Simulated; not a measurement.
# Nudged elastic band of C2H10AlN (part 2 of 2)

The same run, continued: C2H10AlN; RKS PBE0-D4/def2-mTZVP. It belongs to a series of runs on one base structure; here: band between the two ends.

Geometry of the input (Å):
```
Al -0.4637  -1.7323  0.2992
H  -1.6738  -1.6715  1.3583
H  -0.7905  -2.3420  -1.1533
H  1.0214  -1.9563  0.8766
H  -1.2322  0.5130  -0.5560
N  -0.3225  0.2545  -0.1778
C  -0.0730  1.0712  1.0184
C  0.6902  0.4840  -1.2175
H  0.8786  0.7680  1.4546
H  -0.0332  2.1373  0.7772
H  -0.8589  0.8886  1.7498
H  0.4407  -0.1026  -2.1007
H  1.6566  0.1458  -0.8433
H  0.7603  1.5425  -1.4854
```

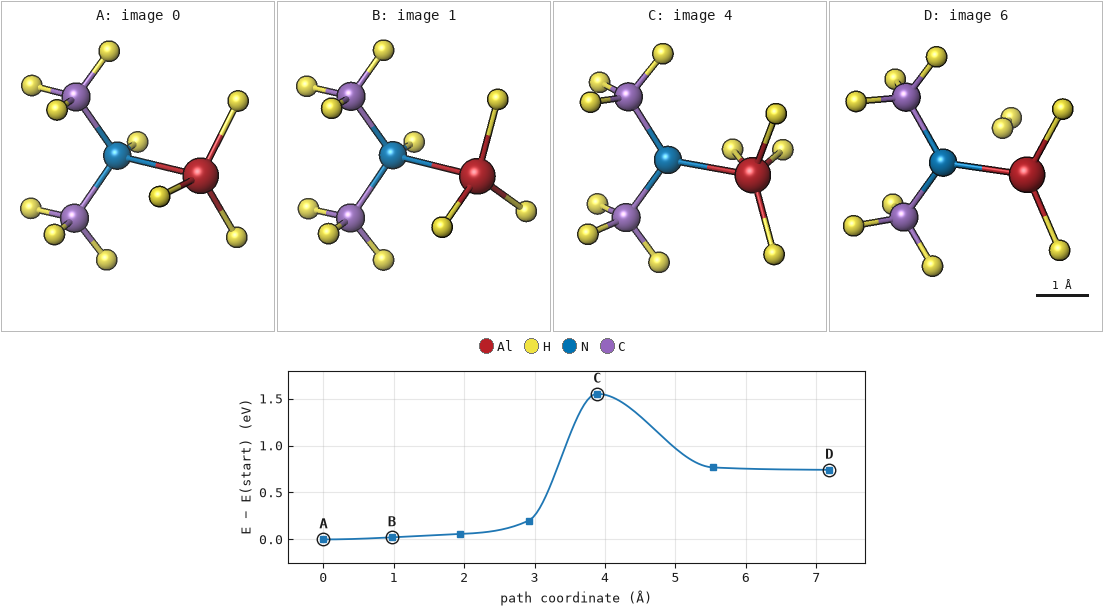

Fig. 1: Images of the last band (counted from 0; ball-and-stick, seen at a tilt) above the energy along the path; the line is a cubic interpolation that uses the forces. The highest image is number 4, 1.551 eV above the start and 0.810 eV above the end (the climbing image); the end lies 0.741 eV above the start. The path is 7.18 Å long. The band converged in 20 iterations.

```
Total energy: -10316.06344884 eV, -379.1083392659 hartree
Atom 0 at    -0.333076    -1.707998     0.222350 Å, force     0.003723     0.013527    -0.000537 eV/Å
Atom 1 at    -2.032118    -1.005131    -0.017442 Å, force     0.003772     0.001640    -0.000518 eV/Å
Atom 2 at    -0.063702    -2.610833    -1.054750 Å, force    -0.000301     0.000095    -0.000260 eV/Å
Atom 3 at    -0.290622    -2.203142     1.729540 Å, force     0.000357    -0.000127    -0.000061 eV/Å
Atom 4 at    -1.395007    -0.279054    -0.068455 Å, force    -0.000764     0.002947     0.001313 eV/Å
Atom 5 at     0.017905     0.141872    -0.017474 Å, force    -0.004720    -0.019427    -0.001435 eV/Å
Atom 6 at     0.340795     0.992533     1.108000 Å, force    -0.003274     0.000836     0.003008 eV/Å
Atom 7 at     0.518188     0.646473    -1.278426 Å, force    -0.002281    -0.000708    -0.001538 eV/Å
Atom 8 at     1.422665     1.035021     1.296483 Å, force     0.001012    -0.000071     0.001789 eV/Å
Atom 9 at    -0.006139     2.020057     0.942463 Å, force     0.000239    -0.000092    -0.001407 eV/Å
Atom 10 at    -0.137059     0.620070     2.017275 Å, force     0.000170     0.000472    -0.000109 eV/Å
Atom 11 at     0.166666     0.024049    -2.104905 Å, force     0.000472     0.000706     0.000117 eV/Å
Atom 12 at     1.616532     0.653663    -1.313938 Å, force     0.001542    -0.000174    -0.001554 eV/Å
Atom 13 at     0.174974     1.672421    -1.460619 Å, force     0.000053     0.000375     0.001193 eV/Å
Dipole moment:     0.143291     0.393581    -0.046199 e Å
this run last wrote the band of iteration 20 to [file]
```

### The last band as extended XYZ (Å, eV, eV/Å)
```
14
Properties=species:S:1:pos:R:3:forces:R:3 image=0 energy=-10317.61478
Al   -0.4637   -1.7323    0.2992   -0.0095  -0.0109  -0.0052
H    -1.6738   -1.6715    1.3583    0.0155  -0.0024  -0.0067
H    -0.7905   -2.3420   -1.1533    0.0011   0.0040   0.0090
H     1.0214   -1.9563    0.8766   -0.0087  -0.0001   0.0028
H    -1.2322    0.5130   -0.5560    0.0103  -0.0085   0.0078
N    -0.3225    0.2545   -0.1778   -0.0075   0.0112  -0.0040
C    -0.0730    1.0712    1.0184   -0.0052   0.0007  -0.0043
C     0.6902    0.4840   -1.2175    0.0028   0.0103  -0.0126
H     0.8786    0.7680    1.4546    0.0040  -0.0044   0.0068
H    -0.0332    2.1373    0.7772    0.0029   0.0055  -0.0024
H    -0.8589    0.8886    1.7498   -0.0052   0.0023   0.0037
H     0.4407   -0.1026   -2.1007   -0.0014  -0.0026   0.0027
H     1.6566    0.1458   -0.8433    0.0023  -0.0013  -0.0006
H     0.7603    1.5425   -1.4854   -0.0013  -0.0039   0.0031
14
Properties=species:S:1:pos:R:3:forces:R:3 image=1 energy=-10317.59281
Al   -0.4881   -1.7387    0.3070    0.0009   0.0005  -0.0004
H    -1.9649   -1.6945    0.9460    0.0056   0.0025   0.0181
H    -0.3400   -2.4004   -1.1494   -0.0172   0.0012  -0.0054
H     0.7460   -1.9074    1.3226    0.0153  -0.0007  -0.0132
H    -1.2477    0.5316   -0.4388    0.0002   0.0001  -0.0057
N    -0.3098    0.2578   -0.1525   -0.0004   0.0001  -0.0021
C     0.0439    1.0406    1.0406   -0.0048   0.0003  -0.0003
C     0.6072    0.5186   -1.2704    0.0038  -0.0017   0.0025
H     1.0356    0.7399    1.3764   -0.0064   0.0000   0.0036
H     0.0427    2.1145    0.8314   -0.0040   0.0002  -0.0008
H    -0.6646    0.8234    1.8396   -0.0087   0.0006  -0.0031
H     0.2678   -0.0234   -2.1512    0.0064  -0.0002  -0.0001
H     1.5992    0.1505   -1.0066    0.0028  -0.0023   0.0052
H     0.6727    1.5876   -1.4946    0.0065  -0.0008   0.0018
14
Properties=species:S:1:pos:R:3:forces:R:3 image=2 energy=-10317.55687
Al   -0.5275   -1.7550    0.2714    0.0013   0.0024  -0.0014
H    -2.1325   -1.7412    0.4136    0.0000  -0.0108   0.0159
H     0.0765   -2.4059   -1.0669   -0.0032   0.0063  -0.0053
H     0.3185   -1.9301    1.6253    0.0173   0.0067  -0.0066
H    -1.2451    0.5544   -0.3011   -0.0024   0.0105  -0.0075
N    -0.2890    0.2648   -0.1062   -0.0074  -0.0002   0.0009
C     0.1707    1.0068    1.0768   -0.0042  -0.0007  -0.0005
C     0.5267    0.5661   -1.2908    0.0016  -0.0019   0.0000
H     1.1857    0.6943    1.3195   -0.0073  -0.0093   0.0042
H     0.1585    2.0869    0.9007    0.0046   0.0005  -0.0009
H    -0.4650    0.7682    1.9285   -0.0106   0.0039  -0.0026
H     0.1290    0.0338   -2.1529   -0.0008   0.0034  -0.0019
H     1.5448    0.2161   -1.1208   -0.0009  -0.0112   0.0035
H     0.5488    1.6407   -1.4971    0.0119   0.0005   0.0022
14
Properties=species:S:1:pos:R:3:forces:R:3 image=3 energy=-10317.41453
Al   -0.5623   -1.8006    0.2332   -0.1018  -0.0398  -0.0040
H    -2.1355   -1.4629    0.0218   -0.0494  -0.2156   0.0289
H     0.1437   -2.5541   -0.9910    0.0870   0.0326   0.0135
H    -0.1293   -2.1148    1.7428    0.0878   0.0285  -0.0057
H    -1.1631    0.3486   -0.1632    0.1051   0.2937  -0.0356
N    -0.1587    0.2058   -0.0466   -0.0745   0.0371  -0.0128
C     0.2797    1.0016    1.1066   -0.0250  -0.0075  -0.0031
C     0.5026    0.6190   -1.2904   -0.0271  -0.0067   0.0018
H     1.3559    0.8928    1.2440   -0.0177  -0.0766  -0.0284
H     0.0513    2.0617    0.9599    0.0362   0.0132   0.0218
H    -0.2159    0.6456    2.0084   -0.0186  -0.0007   0.0013
H     0.1651   -0.0105   -2.1124   -0.0177  -0.0012  -0.0056
H     1.5823    0.5013   -1.1926   -0.0244  -0.0640   0.0467
H     0.2843    1.6664   -1.5203    0.0399   0.0069  -0.0187
14
Properties=species:S:1:pos:R:3:forces:R:3 image=4 energy=-10316.06341
Al   -0.3331   -1.7080    0.2223    0.0037   0.0135  -0.0005
H    -2.0321   -1.0051   -0.0174    0.0038   0.0016  -0.0005
H    -0.0637   -2.6108   -1.0548   -0.0003   0.0001  -0.0003
H    -0.2906   -2.2031    1.7295    0.0004  -0.0001  -0.0001
H    -1.3950   -0.2791   -0.0685   -0.0008   0.0029   0.0013
N     0.0179    0.1419   -0.0175   -0.0047  -0.0194  -0.0014
C     0.3408    0.9925    1.1080   -0.0033   0.0008   0.0030
C     0.5182    0.6465   -1.2784   -0.0023  -0.0007  -0.0015
H     1.4227    1.0350    1.2965    0.0010  -0.0001   0.0018
H    -0.0061    2.0201    0.9425    0.0002  -0.0001  -0.0014
H    -0.1371    0.6201    2.0173    0.0002   0.0005  -0.0001
H     0.1667    0.0240   -2.1049    0.0005   0.0007   0.0001
H     1.6165    0.6537   -1.3139    0.0015  -0.0002  -0.0016
H     0.1750    1.6724   -1.4606    0.0001   0.0004   0.0012
14
Properties=species:S:1:pos:R:3:forces:R:3 image=5 energy=-10316.84782
Al   -0.0616   -1.6839    0.2198    0.0126   0.0007  -0.0002
H    -2.9221   -0.8052   -0.0775   -0.0345   0.0050  -0.0030
H    -0.1639   -2.5674   -1.0936   -0.0008   0.0012  -0.0002
H    -0.3352   -2.1972    1.6955   -0.0004   0.0009  -0.0003
H    -2.3230   -0.3580   -0.1001   -0.0372  -0.0048  -0.0013
N     0.4198    0.0171    0.0240    0.0167  -0.0053   0.0051
C     0.5590    0.9444    1.1226    0.0055  -0.0003  -0.0011
C     0.7020    0.6316   -1.2522    0.0055  -0.0005  -0.0007
H     1.5888    1.3170    1.2141    0.0058   0.0131  -0.0036
H    -0.0923    1.8212    0.9946   -0.0052  -0.0070   0.0013
H     0.2921    0.4700    2.0696    0.0155  -0.0047   0.0015
H     0.5409   -0.0749   -2.0695    0.0158  -0.0047   0.0015
H     1.7412    0.9836   -1.3149    0.0057   0.0137   0.0009
H     0.0541    1.5018   -1.4323   -0.0051  -0.0072  -0.0001
14
Properties=species:S:1:pos:R:3:forces:R:3 image=6 energy=-10316.87338
Al    0.2540   -1.8808    0.2400    0.0070   0.0010  -0.0004
H    -2.9816    0.3395   -0.2019   -0.0002   0.0031  -0.0004
H     0.2472   -2.7648   -1.0770    0.0015   0.0000  -0.0001
H     0.1194   -2.4277    1.7228   -0.0006  -0.0008  -0.0003
H    -2.2707    0.1216   -0.1376    0.0004   0.0014   0.0003
N     0.4307   -0.1227    0.0374   -0.0029   0.0009   0.0010
C     0.4512    0.8171    1.1351   -0.0008  -0.0009  -0.0035
C     0.5668    0.5336   -1.2429   -0.0014  -0.0012   0.0040
H     1.3888    1.3898    1.1578   -0.0004  -0.0012   0.0007
H    -0.3709    1.5431    1.0598   -0.0001   0.0003   0.0003
H     0.3524    0.3012    2.0925   -0.0011   0.0000   0.0018
H     0.5541   -0.1934   -2.0576   -0.0013  -0.0009  -0.0018
H     1.5088    1.0955   -1.3092   -0.0002  -0.0016  -0.0014
H    -0.2501    1.2479   -1.4190    0.0000   0.0000  -0.0002
```

### Results in brief

| quantity | value |
| --- | --- |
| outcome | converged |
| highest image above the start | 1.551 eV |
| highest image above the end | 0.810 eV |
| hardware | 2 threads of Intel Xeon (Sapphire Rapids), 16 GiB of memory available, shared host |
| wall time | 3.6 min (CPU time 6.9 min) |
| peak memory | 0.25 GiB |

### Notes

Whether the highest image is a saddle point, and of what order, was not checked.
